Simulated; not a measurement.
# Geometry relaxation of PaSb

- system: PaSb (4 atoms in the cell)
- method: DFT PBE, scalar-relativistic, plane waves, PAW

The structure was built on a prototype by a generator; it need not be a known phase. The run did not end well. It belongs to a series of runs on one base structure; here: volume × 1.040. Figures and captions count atoms from 1; the log counts them from 0 in places.

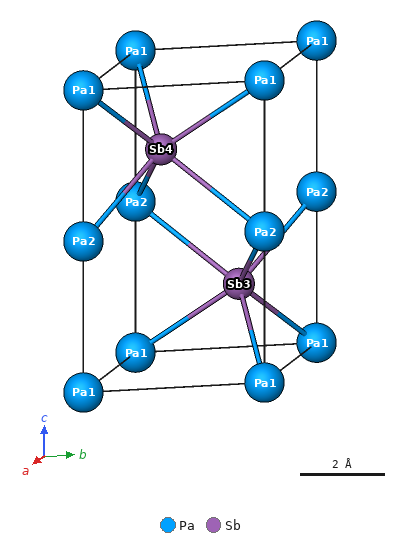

The starting structure (ball-and-stick view of the cell of the calculation, seen slightly off an axis; atoms are numbered from 1 in the order of the input). Near neighbours in the crystal (not all of them lie inside the picture): Pa has 6 Sb at 3.16 Å; Sb has 6 Pa at 3.16 Å.

The input
```yaml
crystal:
  lattice:
    - [4.4405978644, 1.0e-10, 0.0]
    - [-2.2202989323, 3.8456705585, 0.0]
    - [0.0, 0.0, 7.3802564996]
  atoms:
    - { symbol: Pa, position: [0.0, 0.0, 0.0], spin: 0.2 }
    - { symbol: Pa, position: [0.0, 0.0, 0.5], spin: 0.2 }
    - { symbol: Sb, position: [0.3333333333, 0.6666666667, 0.25] }
    - { symbol: Sb, position: [0.6666666667, 0.3333333333, 0.75] }
basis:
  ecutwfc: 420
  ecutrho_ratio: 4
kpoints:
  mp_grid: { grid: [10, 10, 6] }
hamiltonian:
  xc: pbe
scf:
  occupations: { method: gaussian, width: 0.05 }
output:
  forces: true
  stress: true
  eigenvalues: true
  populations: true
  write_density: true
  write_potential: true
  elf: true
  volumetric_format: npy
magnetization:
  spin_polarized: true
relax:
  f_tol: 0.01
  max_steps: 40
  cell: { stress_tol: 0.1, fix: [volume] }
```

Machine: 2 threads of Intel Xeon (Sapphire Rapids), 192 GiB of memory available, shared host.

Launched with:
```bash
dft run input.yaml --threads 2 --pin off --max-ram 3072MiB --backend cpu --events-out ev --progress --plain --runs-dir out
```

Output
```
Warning: where an SCF of this run starts from atoms to list the orders of its open shells, Pa (sites 0, 1, from 0) starts with 1.24 μB on its 5f shell, in the place of the 0.20 μB that the deck gives it: an open f shell starts with all that it can hold by Hund's first rule. To start from spheres of the given moment, type scf.initial_density.shell_occupations: []
Pa: projections on atomic orbitals take those of the free atom [Xe 4f14 5d10] 5f2 6s2 6p6 6d1 7s2, of charge +0.00 (hamiltonian.pseudopotentials.projection_atoms); the dataset's partial waves leave at most 6.5e-5 of an orbital's norm unspanned inside its sphere
band count auto-derived: 46 (N_el = 56.0; filled up to band 28; 34 by the electrons, moments and atoms)
Engine: dft, x86_64-unknown-linux-gnu
Pseudopotentials: kind: paw
Pseudopotential: Pa, paw, valence charge 13, recommended cutoff 420 eV (normal), Pa.paw
Pseudopotential: Sb, paw, valence charge 15, recommended cutoff 420 eV (normal), Sb.paw
Functional definition: PBE
  parameter kappa = 0.804
  parameter beta = 0.06672455060314922
  exchange = pbe_x(kappa = kappa, mu = beta*pi^2/3)
  correlation = pbe_c(beta = beta)
Crystal: 4 atoms, lattice volume = 126.033 Å³
Basis set: ecut = 420 eV, 2467 PW (Γ), exchange–correlation on 60×60×100 points (8 copies of the dense FFT grid, shifted against one another)
Bands: 46, of which v1, the nominal top of the filled ones, is band 28 counted from 1 (27 counted from 0)
Symmetry: 24 space group operations
Space group: P63/mmc (ITA 194), of the structure as read, at distance tolerance 5.0e-5 Å
Magnetic group: BNS 194.263 (UNI 1493), of the structure as read, at distance tolerance 5.0e-5 Å
k-points: 56 of 600
Non-local potential: Pa, projectors of the file, l = 0: 3, l = 1: 2, l = 2: 2, l = 3: 3
Non-local potential: Sb, projectors of the file, l = 0: 2, l = 1: 2, l = 2: 2, l = 3: 2
PAW form: soft (Blöchl's): semilocal exchange-correlation on the pseudo side does not see the compensation charge
PAW one-centre angular grid: Pa, 590 points (default); XC on 64 Gauss nodes
PAW one-centre angular grid: Sb, 590 points (default); XC on 64 Gauss nodes
Initial density: superposition of atomic densities (chi_scale 0.1, normalization cell)
Starting moments: Σ|m| = 0.4 μB on 2 of 4 sites
Initial wavefunctions: pseudopotential atomic-orbital guess
Functional: x = pbe(κ = 0.804, μ = 0.2195149727645171), c = pbe(β = 0.06672455060314922)
iter 1 solved again at ethr=2.92e-3 eV; its pass at ethr=3.10e-3 eV (dr2=1.63e0 eV) is discarded
SCF iter   1: F=—  HF=-40266.266147 eV  |F-HF|=—  |Δ(HF+E_count)|=         —  Δρ=3.44e-2 (↑3.44e-2 ↓1.94e-2)  dr2=1.64e0  dr2_m=6.55e-1  M=1.228 μB ∫|m|=1.299 μB  β_m=0.30  ethr=2.92e-3  ⟨swp⟩=1.0  Hψ=27089  notcnv=0
Mixer restart at iter 1: flushing history
preconditioner: auto → Kerker (q_TF=auto, 2.383 Å⁻¹)  [metal: Δε(μ)=0.004 eV  Ē_g=4.776 eV  σ=0.050 eV  W_gap=0.05  n_scr=34 (ndim 8)  ℏωp=14.8 eV  f_vac=0.000  D(μ)=10.64/eV (n_scr^D=134)]
spin=Collinear: Kerker preconditioning applied to the charge; magnetization (m = ρ↑ − ρ↓) channel mixes plain (no charge-response kernel on spin).
SCF iter   2: F=—  HF=-40266.052549 eV  |F-HF|=—  |Δ(HF+E_count)|=   2.14e-1  Δρ=2.50e-2 (↑2.50e-2 ↓1.46e-2)  dr2=9.63e-1  dr2_m=3.40e-1  M=1.190 μB ∫|m|=1.264 μB  β_m=0.65  ethr=2.92e-3  ⟨swp⟩=2.0  Hψ=7009  notcnv=0
SCF iter   3: F=—  HF=-40265.759014 eV  |F-HF|=—  |Δ(HF+E_count)|=   2.94e-1  Δρ=2.78e-3 (↑2.78e-3 ↓2.06e-3)  dr2=3.34e-2  dr2_m=6.49e-4  M=1.101 μB ∫|m|=1.180 μB  β_m=0.82  ethr=1.72e-3  ⟨swp⟩=2.8  Hψ=9905  notcnv=0  defer=16
SCF iter   4: F=—  HF=-40265.800276 eV  |F-HF|=—  |Δ(HF+E_count)|=   4.13e-2  Δρ=2.87e-3 (↑2.87e-3 ↓1.03e-3)  dr2=1.33e-2  dr2_m=3.41e-3  M=1.246 μB ∫|m|=1.324 μB  β_m=0.91  ethr=5.96e-5  ⟨swp⟩=2.0  Hψ=9674  notcnv=0  defer=611
SCF iter   5: F=—  HF=-40265.819026 eV  |F-HF|=—  |Δ(HF+E_count)|=   1.88e-2  Δρ=2.70e-3 (↑2.70e-3 ↓1.96e-3)  dr2=2.56e-3  dr2_m=5.97e-3  M=1.546 μB ∫|m|=1.632 μB  β_m=0.96  ethr=2.38e-5  ⟨swp⟩=2.0  Hψ=9708  notcnv=0  defer=630
SCF iter   6: F=—  HF=-40265.826646 eV  |F-HF|=—  |Δ(HF+E_count)|=   7.62e-3  Δρ=1.95e-3 (↑1.74e-3 ↓1.95e-3)  dr2=1.14e-3  dr2_m=3.56e-3  M=2.009 μB ∫|m|=2.116 μB  β_m=0.98  ethr=4.58e-6  ⟨swp⟩=2.2  Hψ=9726  notcnv=0  defer=656
SCF iter   7: F=—  HF=-40265.831845 eV  |F-HF|=—  |Δ(HF+E_count)|=   5.20e-3  Δρ=1.64e-3 (↑1.24e-3 ↓1.64e-3)  dr2=6.44e-4  dr2_m=2.26e-3  M=2.367 μB ∫|m|=2.516 μB  β_m=0.85  ethr=2.04e-6  ⟨swp⟩=2.5  Hψ=9123  notcnv=0  defer=654
SCF iter   8: F=—  HF=-40265.831926 eV  |F-HF|=—  |Δ(HF+E_count)|=   8.17e-5  Δρ=5.24e-4 (↑5.24e-4 ↓2.66e-4)  dr2=2.01e-4  dr2_m=1.51e-4  M=2.313 μB ∫|m|=2.452 μB  β_m=0.93  ethr=1.15e-6  ⟨swp⟩=2.0  Hψ=8722  notcnv=0  defer=636
SCF iter   9: F=—  HF=-40265.832678 eV  |F-HF|=—  |Δ(HF+E_count)|=   7.52e-4  Δρ=1.02e-3 (↑9.52e-4 ↓1.02e-3)  dr2=6.05e-5  dr2_m=1.10e-3  M=2.420 μB ∫|m|=2.575 μB  β_m=0.94  ethr=3.59e-7  ⟨swp⟩=2.5  Hψ=9716  notcnv=0  defer=689  recentre
SCF iter  10: F=—  HF=-40265.832547 eV  |F-HF|=—  |Δ(HF+E_count)|=   1.31e-4  Δρ=3.04e-4 (↑3.04e-4 ↓1.89e-4)  dr2=4.09e-5  dr2_m=6.31e-5  M=2.354 μB ∫|m|=2.498 μB  β_m=0.88  ethr=1.08e-7  ⟨swp⟩=2.4  Hψ=8570  notcnv=0  defer=661
SCF iter  11: F=—  HF=-40265.832701 eV  |F-HF|=—  |Δ(HF+E_count)|=   1.54e-4  Δρ=3.96e-5 (↑3.96e-5 ↓3.40e-5)  dr2=5.69e-7  dr2_m=1.40e-6  M=2.386 μB ∫|m|=2.535 μB  β_m=0.92  ethr=7.30e-8  ⟨swp⟩=2.1  Hψ=8428  notcnv=0  defer=687
SCF iter  12: F=—  HF=-40265.832702 eV  |F-HF|=—  |Δ(HF+E_count)|=   1.58e-6  Δρ=1.21e-5 (↑1.21e-5 ↓8.25e-6)  dr2=8.97e-8  dr2_m=1.09e-7  M=2.390 μB ∫|m|=2.540 μB  β_m=0.96  ethr=1.02e-9  ⟨swp⟩=3.0  Hψ=9157  notcnv=0  defer=687
SCF iter  13: F=—  HF=-40265.832702 eV  |F-HF|=—  |Δ(HF+E_count)|=   8.23e-8  Δρ=1.80e-6 (↑1.80e-6 ↓1.26e-6)  dr2=9.70e-9  dr2_m=9.27e-10  M=2.390 μB ∫|m|=2.539 μB  β_m=0.98  ethr=1.60e-10  ⟨swp⟩=2.0  Hψ=8387  notcnv=0  defer=687
SCF iter  14: F=-40265.832703 eV  HF=-40265.832703 eV  |F-HF|=1.75e-9  |Δ(HF+E_count)|=   1.11e-8  Δρ=1.14e-6 (↑1.14e-6 ↓4.17e-7)  dr2=3.01e-9  dr2_m=2.98e-10  M=2.390 μB ∫|m|=2.539 μB  ethr=1.73e-11  ⟨swp⟩=11.4  Hψ=31756  notcnv=0
SCF 1 converged in 14 iterations: F = -40265.832703 eV  dr2 = 3.01e-9
  greatest PAW one-centre occupation: 0.996 electrons in one spin orbital (limit 2), on the Sb atom at site 3 (counted from 0), in its partial waves of l = 2
relax step   1: F+E_penalty+E_count = -40265.83270250 eV  Δ(F+E_penalty+E_count) = +0.000e0 eV  max|allowed force component| = 3.932e-17 eV/Å  Δτ_max = 0.0000 Å  P = -1.671 GPa  Ω = 126.033 Å³  fix = [volume]  reactions: volume -1.671 GPa  (14 SCF iters, dr2 threshold 1.00e-7 eV, accepted)
Basis set: ecut = 420 eV, 2539 PW (Γ), exchange–correlation on 60×60×100 points (8 copies of the dense FFT grid, shifted against one another)
Initial density: handed on by an earlier stage of this run
Starting moments: Σ|m| = 0.4 μB on 2 of 4 sites; this step starts from the density that it was given
Initial wavefunctions: those handed on with the density
iter 1 solved again at ethr=1.88e-6 eV; its pass at ethr=3.10e-3 eV (dr2=1.05e-3 eV) is discarded
SCF iter   1: F=—  HF=-40265.836947 eV  |F-HF|=—  |Δ(HF+E_count)|=         —  Δρ=7.11e-4 (↑7.11e-4 ↓3.22e-4)  dr2=1.14e-3  dr2_m=1.75e-4  M=2.401 μB ∫|m|=2.550 μB  β_m=0.65  ethr=1.88e-6  ⟨swp⟩=2.0  Hψ=27327  notcnv=0
preconditioner: auto → Kerker (q_TF=auto, 2.383 Å⁻¹)  [metal: Δε(μ)=0.009 eV  Ē_g=4.667 eV  σ=0.050 eV  W_gap=0.10  n_scr=34 (ndim 8)  ℏωp=14.8 eV  f_vac=0.000  D(μ)=10.43/eV (n_scr^D=134)]
spin=Collinear: Kerker preconditioning applied to the charge; magnetization (m = ρ↑ − ρ↓) channel mixes plain (no charge-response kernel on spin).
SCF iter   2: F=—  HF=-40265.837098 eV  |F-HF|=—  |Δ(HF+E_count)|=   1.50e-4  Δρ=3.89e-4 (↑3.89e-4 ↓1.79e-4)  dr2=3.33e-4  dr2_m=6.01e-5  M=2.407 μB ∫|m|=2.556 μB  β_m=0.65  ethr=1.88e-6  ⟨swp⟩=1.5  Hψ=5775  notcnv=0
SCF iter   3: F=—  HF=-40265.837173 eV  |F-HF|=—  |Δ(HF+E_count)|=   7.50e-5  Δρ=1.21e-4 (↑1.21e-4 ↓6.19e-5)  dr2=1.41e-5  dr2_m=7.27e-6  M=2.418 μB ∫|m|=2.567 μB  β_m=0.82  ethr=5.95e-7  ⟨swp⟩=2.2  Hψ=8196  notcnv=0
SCF iter   4: F=—  HF=-40265.837192 eV  |F-HF|=—  |Δ(HF+E_count)|=   1.96e-5  Δρ=3.28e-5 (↑3.28e-5 ↓1.56e-5)  dr2=1.97e-6  dr2_m=3.48e-7  M=2.423 μB ∫|m|=2.574 μB  β_m=0.91  ethr=2.52e-8  ⟨swp⟩=2.0  Hψ=8406  notcnv=0
SCF iter   5: F=—  HF=-40265.837193 eV  |F-HF|=—  |Δ(HF+E_count)|=   9.95e-7  Δρ=7.67e-6 (↑7.67e-6 ↓5.69e-6)  dr2=1.73e-7  dr2_m=1.64e-8  M=2.425 μB ∫|m|=2.576 μB  β_m=0.95  ethr=3.52e-9  ⟨swp⟩=2.0  Hψ=8407  notcnv=0
iter 6 did not close the SCF: its close was put off for a magnetic moment that had not settled (scf_convergence_deferred on its scf_iter line)
SCF iter   6: F=-40265.837193 eV  HF=-40265.837194 eV  |F-HF|=1.59e-7  |Δ(HF+E_count)|=   1.29e-7  Δρ=9.17e-6 (↑9.17e-6 ↓2.69e-6)  dr2=2.15e-7  dr2_m=1.55e-8  M=2.425 μB ∫|m|=2.576 μB  β_m=0.97  ethr=3.09e-10  ⟨swp⟩=6.5  Hψ=28976  notcnv=0
SCF iter   7: F=-40265.837194 eV  HF=-40265.837194 eV  |F-HF|=2.85e-8  |Δ(HF+E_count)|=   1.00e-8  Δρ=3.94e-6 (↑3.94e-6 ↓1.01e-6)  dr2=3.67e-8  dr2_m=3.03e-9  M=2.425 μB ∫|m|=2.577 μB  ethr=3.09e-10  ⟨swp⟩=6.8  Hψ=26250  notcnv=0
SCF 2 converged in 7 iterations: F = -40265.837194 eV  dr2 = 3.67e-8
relax step   2: F+E_penalty+E_count = -40265.83719352 eV  Δ(F+E_penalty+E_count) = -4.491e-3 eV  max|allowed force component| = 5.898e-17 eV/Å  Δτ_max = 0.0000 Å  P = -1.592 GPa  Ω = 126.033 Å³  energy of the carried Pulay correction = +3.358e-6 eV  fix = [volume]  reactions: volume -1.592 GPa  (7 SCF iters, dr2 threshold 4.00e-7 eV, accepted)
Basis set: ecut = 420 eV, 2429 PW (Γ), exchange–correlation on 60×60×100 points (8 copies of the dense FFT grid, shifted against one another)
iter 1 solved again at ethr=2.33e-5 eV; its pass at ethr=3.10e-3 eV (dr2=1.30e-2 eV) is discarded
SCF iter   1: F=—  HF=-40265.840209 eV  |F-HF|=—  |Δ(HF+E_count)|=         —  Δρ=2.57e-3 (↑2.57e-3 ↓1.18e-3)  dr2=1.38e-2  dr2_m=2.51e-3  M=2.386 μB ∫|m|=2.540 μB  β_m=0.65  ethr=2.33e-5  ⟨swp⟩=2.1  Hψ=27182  notcnv=0
```

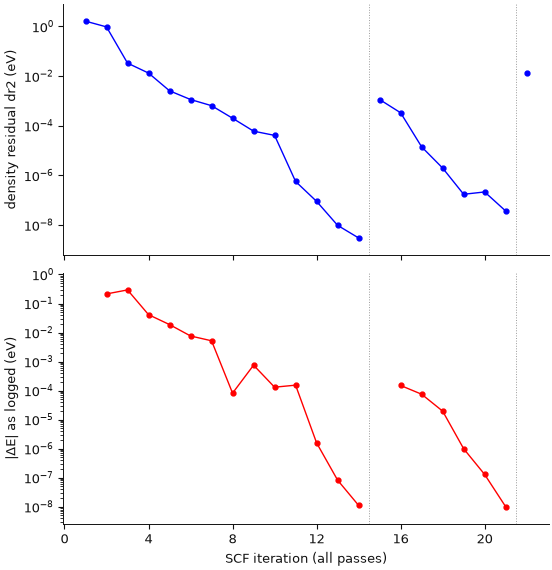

Convergence of the self-consistent field: density residual dr2 and size of the energy change against the SCF iteration. Dotted lines part the SCF passes that the log prints in full.

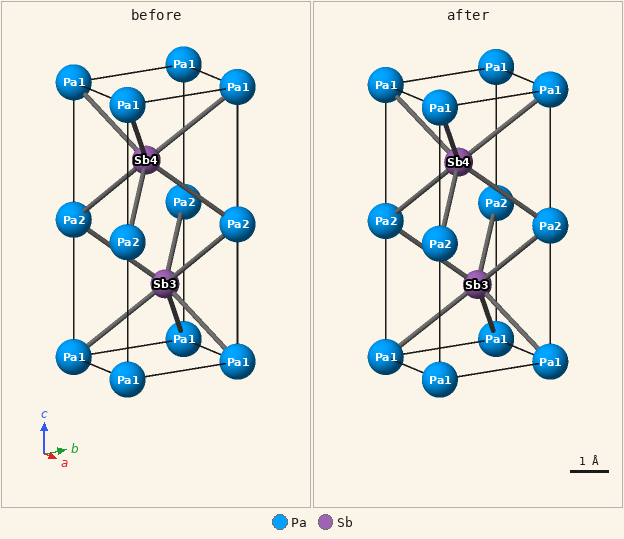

Before (left) and after (right) the relaxation, at one scale (ball-and-stick view of the cell of the calculation, seen slightly off an axis). The run was cut off at its time limit before the relaxation converged, so the last structure is only a point on the way. No atom moves by more than 0.005 Å relative to the cell. The drawn cell changes at constant volume: a = b 4.441 → 4.462 Å (+0.5 %), c 7.380 → 7.310 Å (−0.9 %). The space group stays P6_3/mmc (No. 194). After 1 geometry step the energy has fallen by 1.1 meV per atom. All forces vanish by symmetry, so only the cell relaxes. The pressure goes from −1.67 to −1.59 GPa. (Atoms are counted from 1 in the order of the input.)

```
preconditioner: auto → Kerker (q_TF=auto, 2.383 Å⁻¹)  [metal: Δε(μ)=0.004 eV  Ē_g=4.672 eV  σ=0.050 eV  W_gap=0.04  n_scr=22 (ndim 8)  ℏωp=14.8 eV  f_vac=0.000  D(μ)=9.16/eV (n_scr^D=98)]
spin=Collinear: Kerker preconditioning applied to the charge; magnetization (m = ρ↑ − ρ↓) channel mixes plain (no charge-response kernel on spin).
Step cancelled. What follows is not a result of the run: it is the report of the last solve that finished, which converged after 7 SCF iterations.
Magnetization: 2.4253 μB (29.2127 up, 26.7873 down)
Absolute magnetization: 2.5795 μB (∫|ρ↑−ρ↓|, with the PAW one-centre terms)
Spin contamination: 0.0124 ħ² per cell (⟨S²⟩ above its minimum at these occupations)
Per-site moments (μB) at R_I (Å): [(0.9466954404456244, 1.3028667688445348), (0.9466954404456249, 1.3028667688445348), (-0.030040317808524966, 1.3028667688445348), (-0.03004031780852541, 1.3028667688445348)]
Free energy (F): -40265.837194 eV
Harris-Foulkes:  -40265.837194 eV  (|F-HF|=2.85e-8)
Internal energy: -40265.824310 eV  (E = F + TS)
E sigma→0 (E₀):  -40265.830752 eV
Entropy (-TS):   -0.012883 eV (-3.221 meV/atom)
Fermi energy:    12.617870 eV
--- Per-component energies (eV) ---
  E_band       = -327.465376
  E_kinetic    = 905.267823
  E_local      = -4200.718697  (includes V_loc(G=0)·N_el)
  E_nonlocal   = 1117.174926
  E_hartree    = 1799.668653
  E_xc         = -742.115446
  E_vxc        = -542.803880  (∫ρ·V_xc dr)
  E_paw        = -34081.363433  (= ΣΔE_a)
  E_vpaw       = -1205.727584  (= ΣTr[D̂ρ^β])
  E_aug_tail   = 0.000004  (compensation charges beyond the density's cutoff)
  E_ewald      = -5063.738140
  E_smearing   = -0.012883  (= −TS)
  E_closure    = -0.000000  (closes the sum)
  Σ components = -40265.837194   (vs F -40265.837194, Δ=0.00e0)
--- Forces (eV/Å), atoms counted from 1 ---
  atom   1  Pa     0.00000000     0.00000000    -0.00000000
  atom   2  Pa     0.00000000     0.00000000     0.00000000
  atom   3  Sb    -0.00000000     0.00000000    -0.00000000
  atom   4  Sb     0.00000000    -0.00000000     0.00000000
  max |Σ_I F_I| component: 4.16e-17 eV/Å
--- Stress (GPa, compression-positive) ---
       -1.447955       0.000000      -0.000000
        0.000000      -1.447955      -0.000000
       -0.000000      -0.000000      -1.959551
  P = ⅓ Tr σ = -1.6185 GPa (-16.185 kbar)
--- Band table (eV; the first three rows and the last of 112) ---
  k-point 0 ↑: bands = ["-29.9794", "-29.9362", "-15.8467", "-15.8467", "-15.8465", "-15.8465", "-15.8330", "-15.8330", "-15.8301", "-15.8301", "-15.8137", "-15.8131", "-6.9711", "-6.4906", "-6.4906", "-6.3771", "-6.3771", "-5.9792", "2.3609", "4.1924", "7.8106", "9.7700", "9.7700", "11.1424", "11.2701", "11.2701", "11.3475", "12.5097", "12.6569", "12.6569", "12.7754", "12.7754", "12.8988", "13.0455", "13.0496", "13.0496", "13.0667", "13.1206", "13.1206", "13.1291", "13.2980", "13.2980", "15.1390", "15.1390", "15.2004", "15.5449"]
  k-point 1 ↑: bands = ["-29.9765", "-29.9391", "-15.8467", "-15.8467", "-15.8466", "-15.8466", "-15.8328", "-15.8328", "-15.8302", "-15.8302", "-15.8137", "-15.8131", "-6.9121", "-6.4831", "-6.4831", "-6.3849", "-6.3849", "-6.0548", "2.4648", "4.0235", "8.0570", "9.8474", "9.8474", "10.9393", "11.1316", "11.1316", "11.4561", "12.5359", "12.6591", "12.6591", "12.7545", "12.7545", "12.8534", "13.0469", "13.0488", "13.0488", "13.0598", "13.0652", "13.0989", "13.0989", "13.4101", "13.4101", "14.8649", "15.0920", "15.0920", "16.0703"]
  k-point 2 ↑: bands = ["-29.9686", "-29.9470", "-15.8468", "-15.8468", "-15.8468", "-15.8468", "-15.8320", "-15.8320", "-15.8306", "-15.8306", "-15.8135", "-15.8132", "-6.7462", "-6.4626", "-6.4626", "-6.4059", "-6.4059", "-6.2532", "2.7524", "3.6253", "8.6799", "10.0697", "10.0697", "10.3067", "10.7953", "10.7953", "11.8456", "12.5793", "12.6687", "12.6687", "12.7180", "12.7180", "12.7224", "12.9142", "13.0479", "13.0479", "13.0508", "13.0614", "13.0673", "13.0673", "13.7145", "13.7145", "14.6957", "14.6957", "14.8356", "15.9598"]
  k-point 55 ↓: bands = ["-29.4176", "-29.4176", "-15.8579", "-15.8579", "-15.8547", "-15.8547", "-15.8355", "-15.8355", "-15.8348", "-15.8348", "-15.8166", "-15.8166", "-6.1967", "-6.1967", "-6.1359", "-6.1359", "-5.9063", "-5.9063", "3.7374", "3.7374", "9.4633", "9.4633", "9.9342", "9.9342", "10.4971", "10.4971", "12.9222", "12.9222", "13.0473", "13.0473", "13.2147", "13.2147", "13.3751", "13.3751", "13.4593", "13.4593", "13.6194", "13.6194", "13.8483", "13.8483", "14.5021", "14.5021", "15.4529", "15.4529", "16.2916", "16.2916"]
End of that report.
Error: SIGTERM received: cancelled by the caller after 1 completed SCF iterations
```

Trajectory as extended XYZ (Å, eV, eV/Å), 2 frames, from step=1 to step=2
```
4
Lattice="4.4406 0.0000 0.0000 -2.2203 3.8457 0.0000 0.0000 0.0000 7.3803" Properties=species:S:1:pos:R:3:forces:R:3 step=1 energy=-40265.83270 pressure_GPa=-1.67
Pa    0.0000    0.0000    0.0000    0.0000   0.0000   0.0000
Pa    0.0000    0.0000    3.6901    0.0000   0.0000   0.0000
Sb    0.0000    2.5638    1.8451    0.0000   0.0000   0.0000
Sb    2.2203    1.2819    5.5352    0.0000   0.0000   0.0000
4
Lattice="4.4618 0.0000 0.0000 -2.2309 3.8640 0.0000 0.0000 0.0000 7.3103" Properties=species:S:1:pos:R:3:forces:R:3 step=2 energy=-40265.83719 pressure_GPa=-1.59
Pa    0.0000    0.0000    0.0000    0.0000   0.0000   0.0000
Pa    0.0000    0.0000    3.6551    0.0000   0.0000   0.0000
Sb    0.0000    2.5760    1.8276    0.0000   0.0000   0.0000
Sb    2.2309    1.2880    5.4827    0.0000   0.0000   0.0000
```

Outcome

```json
{"quantity": "outcome", "value": "stopped at the time limit"}
{"quantity": "space group (tolerance 0.01 Å)", "value": "P6₃/mmc (194)"}
{"quantity": "final cell", "value": "a = 4.462 Å, b = 4.462 Å, c = 7.310 Å, α = 90.00°, β = 90.00°, γ = 120.00°"}
{"quantity": "wall time", "value": "80 s (CPU time 2.4 min)"}
{"quantity": "peak memory", "value": "0.81 GiB"}
```

The run was cut off by its time limit, so the output is incomplete.
